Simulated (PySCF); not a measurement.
**Run report: Si$_{4}$H$_{9}$, geometry relaxation**

The run: geometry relaxation of Si$_{4}$H$_{9}$, multiplicity 2, SMILES [SiH3][SiH][SiH2][SiH3]. Method and program: PBE0-D3(BJ)/def2-SVP geometry optimisation, gas phase (PySCF 2.14.0).

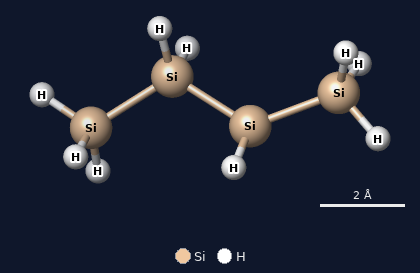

**Figure 1.** The structure as given in the input (ball-and-stick view, seen at a tilt). Bond lengths as drawn: H–Si 1.46 to 1.48 Å and Si–Si 2.30 to 2.31 Å.

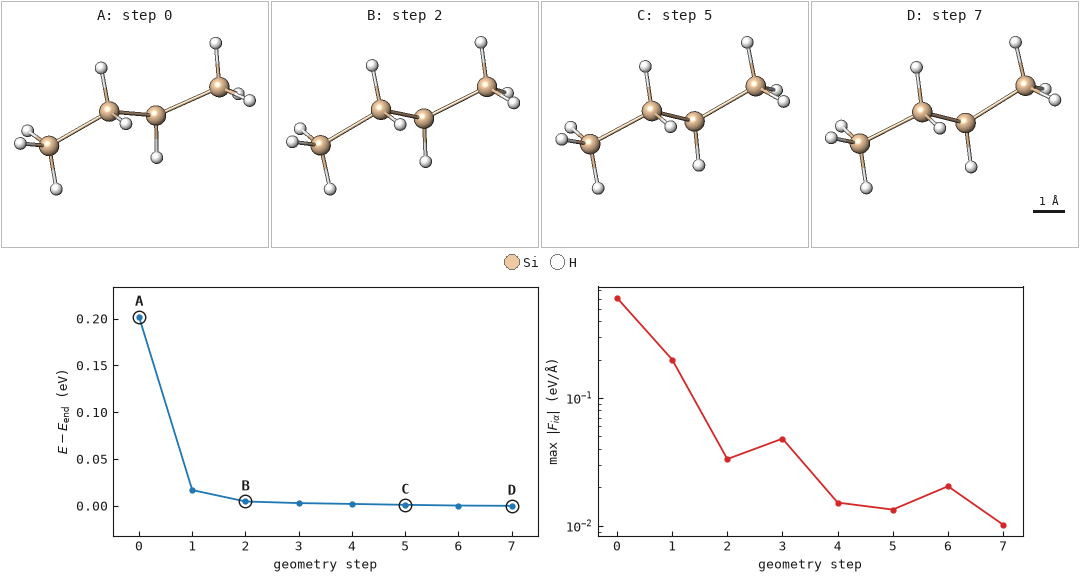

**Figure 2.** Frames of the relaxation (ball-and-stick view, seen at a tilt) above the curves, on which the letters mark them (steps are counted from 0).

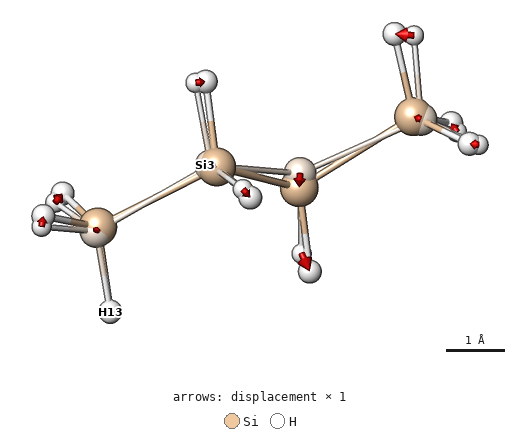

**Figure 3.** Start (faint) and end (solid) with the displacements as red arrows, at true length (ball-and-stick view, seen at a tilt). The two geometries are laid on each other by the best rigid fit. The largest move after the best rigid fit is that of H8, 0.37 Å. Largest moves by element: H 0.37 Å, Si 0.25 Å. Distances before and after: Si1–Si2 2.296 → 2.330 Å, Si3–Si4 2.313 → 2.344 Å, Si4–H12 1.465 → 1.495 Å, Si4–H11 1.465 → 1.495 Å. Among the angles that change: Si1–Si2–Si3 128.2° → 117.0°, Si2–Si3–Si4 116.2° → 109.3°, Si2–Si1–H5 117.8° → 111.8°. After 7 geometry steps the energy has fallen by 0.202 eV. The largest force component goes from 0.61 to 0.01 eV/Å. (Atoms are counted from 1 in the order of the input.)

These pictures come from the run below.

### The input
```
{"job": {"xc": "PBE0", "basis": "def2-SVP", "d3": "d3bj", "grid": 1, "kind": "geom"}, "charge": 0, "multiplicity": 2}
Si     3.088341    -0.278572     0.192483
Si     0.813118    -0.583841     0.188412
Si    -0.831310     0.972707    -0.229104
Si    -3.012059     0.214827    -0.095507
H      3.655623     0.647449     1.186199
H      3.497637     0.251259    -1.114565
H      3.797254    -1.548406     0.390901
H      0.399862    -1.423297     1.337418
H     -0.563897     1.507719    -1.579039
H     -0.711003     2.185234     0.611732
H     -3.261268    -0.858381    -1.060333
H     -4.032688     1.236928    -0.339303
H     -3.294827    -0.337680     1.231674
```

The first line tells a small driver script what to run in PySCF; the rest is the geometry in Å.

Command:
```bash
OMP_NUM_THREADS=1 python <driver script> task.json out
```

### Output
```
step   0  E = -1162.46911474  max force = 0.011820
step   1  E = -1162.47591950  max force = 0.003888
step   2  E = -1162.47636708  max force = 0.000648
step   3  E = -1162.47643024  max force = 0.000935
step   4  E = -1162.47646361  max force = 0.000295
step   5  E = -1162.47649874  max force = 0.000261
step   6  E = -1162.47652703  max force = 0.000396
step   7  E = -1162.47653812  max force = 0.000199
optimisation converged
```

### Trajectory as extended XYZ (Å, eV, eV/Å), 8 frames, from step=0 to step=7
```
13
Properties=species:S:1:pos:R:3:forces:R:3 step=0 energy=-31632.39582
Si    3.0883   -0.2786    0.1925    0.1757   0.2726  -0.1812
Si    0.8131   -0.5838    0.1884   -0.3073  -0.3631   0.1888
Si   -0.8313    0.9727   -0.2291    0.2636   0.4572  -0.2177
Si   -3.0121    0.2148   -0.0955    0.0009  -0.2836   0.0404
H     3.6556    0.6474    1.1862   -0.0432   0.3629   0.4504
H     3.4976    0.2513   -1.1146    0.0864   0.1739  -0.5215
H     3.7973   -1.5484    0.3909    0.0533  -0.5824   0.0666
H     0.3999   -1.4233    1.3374   -0.0581  -0.2564   0.2377
H    -0.5639    1.5077   -1.5790   -0.0266   0.0521  -0.4917
H    -0.7110    2.1852    0.6117    0.0476   0.2222   0.4207
H    -3.2613   -0.8584   -1.0603    0.0136  -0.4541  -0.4440
H    -4.0327    1.2369   -0.3393   -0.2112   0.6078  -0.1432
H    -3.2948   -0.3377    1.2317    0.0053  -0.2092   0.5948
13
Properties=species:S:1:pos:R:3:forces:R:3 step=1 energy=-31632.58098
Si    3.0248   -0.2550    0.1662    0.0816  -0.0145  -0.0112
Si    0.7439   -0.6705    0.2224   -0.0700  -0.0486   0.0013
Si   -0.7732    1.0218   -0.2464    0.0635   0.1999  -0.0887
Si   -2.9508    0.1888   -0.0849   -0.0818   0.0029   0.0093
H     3.4720    0.7217    1.2067   -0.0120   0.0186   0.0459
H     3.4081    0.2840   -1.1708   -0.0149   0.0224  -0.0572
H     3.7296   -1.5519    0.3868    0.0609  -0.0294   0.0165
H     0.3283   -1.5250    1.3779   -0.0091  -0.0039   0.0352
H    -0.5231    1.5322   -1.6312   -0.0038  -0.0877  -0.0682
H    -0.6137    2.2260    0.6340   -0.0111  -0.0603   0.1220
H    -3.1711   -0.9048   -1.0761    0.0280  -0.0259  -0.0537
H    -3.9324    1.2834   -0.3429   -0.0503   0.0285  -0.0124
H    -3.1961   -0.3640    1.2796    0.0190  -0.0019   0.0612
13
Properties=species:S:1:pos:R:3:forces:R:3 step=2 energy=-31632.59316
Si    3.0102   -0.2903    0.1703    0.0072   0.0106  -0.0075
Si    0.7195   -0.7113    0.2406   -0.0211  -0.0333  -0.0148
Si   -0.7518    1.0267   -0.2565   -0.0112   0.0147   0.0206
Si   -2.9544    0.2347   -0.1086    0.0039  -0.0252  -0.0036
H     3.4318    0.6958    1.2176   -0.0014  -0.0111  -0.0155
H     3.3606    0.2632   -1.1744   -0.0052   0.0002   0.0201
H     3.7585   -1.5669    0.3860    0.0031   0.0097  -0.0016
H     0.3007   -1.5125    1.4353   -0.0058   0.0200   0.0083
H    -0.4780    1.5046   -1.6487    0.0206   0.0108   0.0109
H    -0.5714    2.1851    0.6811    0.0041   0.0007  -0.0185
H    -3.1537   -0.8610   -1.1081   -0.0072   0.0131   0.0227
H    -3.9439    1.3256   -0.3748    0.0192  -0.0139   0.0013
H    -3.1913   -0.3112    1.2646   -0.0060   0.0037  -0.0224
13
Properties=species:S:1:pos:R:3:forces:R:3 step=3 energy=-31632.59488
Si    2.9924   -0.3049    0.1632   -0.0040  -0.0112  -0.0044
Si    0.7013   -0.7315    0.2564    0.0081   0.0204  -0.0006
Si   -0.7393    1.0328   -0.2469   -0.0161  -0.0481   0.0077
Si   -2.9431    0.2391   -0.1221    0.0018   0.0140  -0.0076
H     3.4160    0.6813    1.2081   -0.0005   0.0019   0.0016
H     3.3236    0.2578   -1.1816   -0.0037   0.0015   0.0010
H     3.7580   -1.5728    0.3669    0.0023   0.0005  -0.0023
H     0.2873   -1.4807    1.4862   -0.0018   0.0044   0.0051
H    -0.4391    1.5110   -1.6330    0.0080   0.0130   0.0005
H    -0.5597    2.1847    0.6969    0.0051   0.0053  -0.0021
H    -3.1375   -0.8590   -1.1184    0.0040   0.0019   0.0053
H    -3.9297    1.3287   -0.3995    0.0000  -0.0047   0.0008
H    -3.1928   -0.3039    1.2490   -0.0034   0.0009  -0.0049
13
Properties=species:S:1:pos:R:3:forces:R:3 step=4 energy=-31632.59579
Si    2.9866   -0.3149    0.1616   -0.0101  -0.0066   0.0024
Si    0.6962   -0.7389    0.2881    0.0063   0.0152   0.0013
Si   -0.7349    1.0269   -0.2341    0.0023  -0.0149  -0.0034
Si   -2.9437    0.2447   -0.1462    0.0016   0.0040   0.0028
H     3.4203    0.6691    1.2042    0.0055   0.0017   0.0043
H     3.2956    0.2554   -1.1849   -0.0038   0.0004  -0.0060
H     3.7604   -1.5803    0.3484   -0.0011  -0.0009  -0.0002
H     0.2903   -1.4503    1.5431    0.0044  -0.0018   0.0015
H    -0.4067    1.5128   -1.6114    0.0011   0.0011  -0.0015
H    -0.5608    2.1752    0.7158   -0.0059  -0.0004   0.0016
H    -3.1269   -0.8559   -1.1411    0.0058  -0.0015  -0.0042
H    -3.9246    1.3346   -0.4394    0.0009   0.0045  -0.0023
H    -3.2144   -0.2956    1.2216   -0.0069  -0.0006   0.0036
13
Properties=species:S:1:pos:R:3:forces:R:3 step=5 energy=-31632.59675
Si    2.9815   -0.3252    0.1631   -0.0040   0.0017   0.0023
Si    0.6929   -0.7369    0.3391    0.0061   0.0024   0.0047
Si   -0.7329    1.0217   -0.2146    0.0124   0.0134  -0.0010
Si   -2.9447    0.2458   -0.1812    0.0015  -0.0004   0.0020
H     3.4434    0.6519    1.2001    0.0051   0.0019   0.0039
H     3.2585    0.2516   -1.1876   -0.0016  -0.0015  -0.0068
H     3.7572   -1.5929    0.3247   -0.0045  -0.0031   0.0006
H     0.3027   -1.4070    1.6214    0.0031  -0.0051  -0.0007
H    -0.3688    1.5135   -1.5809   -0.0052  -0.0080  -0.0047
H    -0.5810    2.1683    0.7416   -0.0098  -0.0018   0.0030
H    -3.1051   -0.8565   -1.1777    0.0036  -0.0043  -0.0083
H    -3.9135    1.3385   -0.5021   -0.0007   0.0064  -0.0038
H    -3.2533   -0.2902    1.1799   -0.0060  -0.0018   0.0089
13
Properties=species:S:1:pos:R:3:forces:R:3 step=6 energy=-31632.59752
Si    2.9797   -0.3313    0.1673    0.0011   0.0037   0.0034
Si    0.6933   -0.7240    0.3935   -0.0003  -0.0043   0.0018
Si   -0.7340    1.0216   -0.1925    0.0104   0.0204  -0.0064
Si   -2.9440    0.2411   -0.2166   -0.0011  -0.0038   0.0059
H     3.4761    0.6378    1.1960    0.0041   0.0015   0.0009
H     3.2280    0.2466   -1.1886   -0.0008  -0.0022  -0.0040
H     3.7471   -1.6067    0.3062   -0.0034  -0.0018   0.0015
H     0.3175   -1.3653    1.6944    0.0022  -0.0043  -0.0004
H    -0.3411    1.5121   -1.5515   -0.0035  -0.0078  -0.0025
H    -0.6138    2.1714    0.7643   -0.0071  -0.0006   0.0026
H    -3.0766   -0.8628   -1.2156    0.0043  -0.0037  -0.0060
H    -3.9023    1.3339   -0.5675   -0.0015   0.0048  -0.0029
H    -3.2923   -0.2916    1.1364   -0.0044  -0.0018   0.0062
13
Properties=species:S:1:pos:R:3:forces:R:3 step=7 energy=-31632.59782
Si    2.9809   -0.3302    0.1734    0.0031   0.0029  -0.0010
Si    0.6947   -0.7105    0.4163   -0.0012  -0.0035   0.0017
Si   -0.7369    1.0258   -0.1860    0.0025   0.0102   0.0011
Si   -2.9428    0.2332   -0.2306   -0.0002  -0.0023  -0.0005
H     3.4952    0.6365    1.1957    0.0001   0.0008  -0.0009
H     3.2205    0.2426   -1.1865    0.0008  -0.0021  -0.0002
H     3.7394   -1.6116    0.3076   -0.0019  -0.0002   0.0016
H     0.3227   -1.3465    1.7208   -0.0005  -0.0010  -0.0003
H    -0.3359    1.5113   -1.5444   -0.0014  -0.0040  -0.0010
H    -0.6355    2.1802    0.7674   -0.0011   0.0002   0.0000
H    -3.0574   -0.8718   -1.2310    0.0014  -0.0009  -0.0006
H    -3.8998    1.3229   -0.5955   -0.0022   0.0000  -0.0017
H    -3.3075   -0.2991    1.1184    0.0006  -0.0001   0.0018
```

### Key numbers

```csv
quantity,value
outcome,converged
total energy,−1162.476538 hartree
⟨S²⟩,0.755
dipole moment,0.10 D
point group,C1
hardware,"1 CPU thread, shared host"
wall time,2 min
peak memory,0.51 GiB
```

Hardware used: one thread of Arm Neoverse N1. The machine was shared with other jobs.
